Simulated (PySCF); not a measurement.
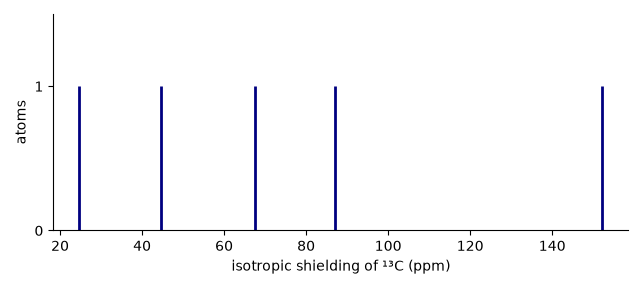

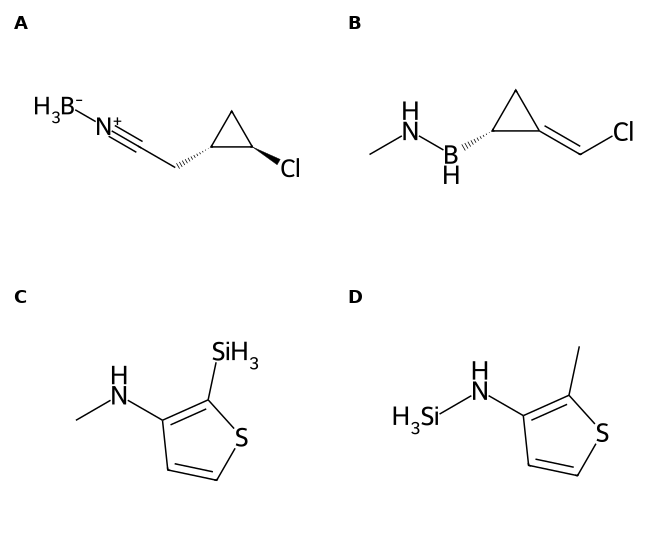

The sticks are computed shieldings of one of the molecules, for one fixed geometry (GFN2-xTB) with near-equal lines merged to their mean. Low shielding means a high chemical shift. Method: GIAO PBE0/pcSseg-1 NMR shielding, non-relativistic, gas phase (PySCF 2.14.0).

### Match the spectrum to a structure.

C, `CNc1ccsc1[SiH3]`. Its 5 C atoms give lines at 24.7, 44.7, 67.6, 86.9, 152.2 ppm.

The geometry is semi-empirical. Around B, Si such bond lengths and angles can be off by a tenth of an ångström or more and by several degrees, and values that hang on the shape move with them.

Run times: 4 timed runs behind this (PBE0/pcSseg-1 NMR shielding; inputs of 17 atoms) took 28 to 43 s of wall time each, on one thread of Arm Neoverse V1. The hosts were shared with other jobs, which can slow a run.
